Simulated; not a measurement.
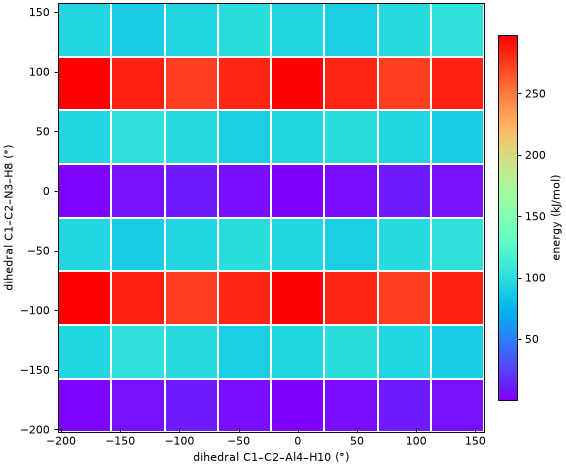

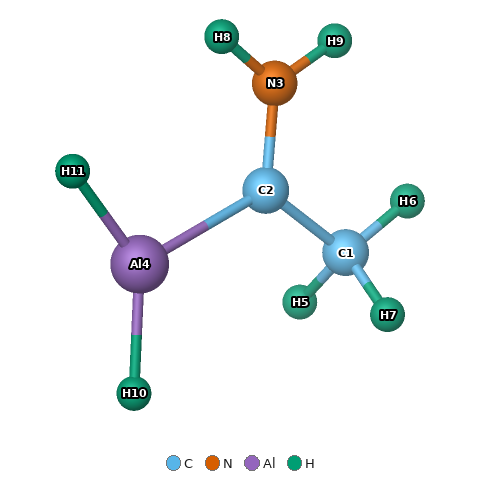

Energy landscape of C2H7AlN, charge +1. The first coordinate is: dihedral C1–C2–Al4–H10; the second: dihedral C1–C2–N3–H8. Nothing is relaxed (all other coordinates rigid). Grid: 8 × 8 points. Points are written as (first, second). Energies: kJ/mol, counted from the relaxed molecule at the same level. Energies and slopes of some neighbouring points disagree (a jump in structure or state, or too coarse a mesh). The dihedral twists a double bond; near 90° a spin-restricted reference is unreliable. Level of theory: RKS r2SCAN-D4/def2-TZVP.

In the figure: one coloured cell a grid point. The second picture is the structure at the lowest point.

### Describe this landscape.

The lowest grid point is at (0°, −180°), 0 kJ/mol from the relaxed molecule at the same level. Some other grid points that lie below all their computed neighbours, which need not make them true minima: (0°, 0°) (0.16 kJ/mol higher); (−180°, −180°) (2.1 kJ/mol higher); (−180°, 0°) (2.2 kJ/mol higher). The highest grid point, (−180°, −90°), lies 297 kJ/mol above the lowest.

Grid values (kJ/mol):

```csv
"dihedral C1–C2–N3–H8 ↓, dihedral C1–C2–Al4–H10 →",−180,−135,−90,−45,0,45,90,135
135,94,88,93,99,93,90,97,102
90,297,284,273,283,296,283,274,284
45,94,102,97,90,93,99,94,89
0,2,7,10,6,0,6,10,7
−45,94,89,94,99,93,90,97,102
−90,297,284,274,283,296,283,273,284
−135,94,102,97,90,93,99,93,88
−180,2,7,11,6,0,6,11,7
```

Time for the 64 points that were run: 14 min on 1 thread of Arm Neoverse V1, on a shared host.
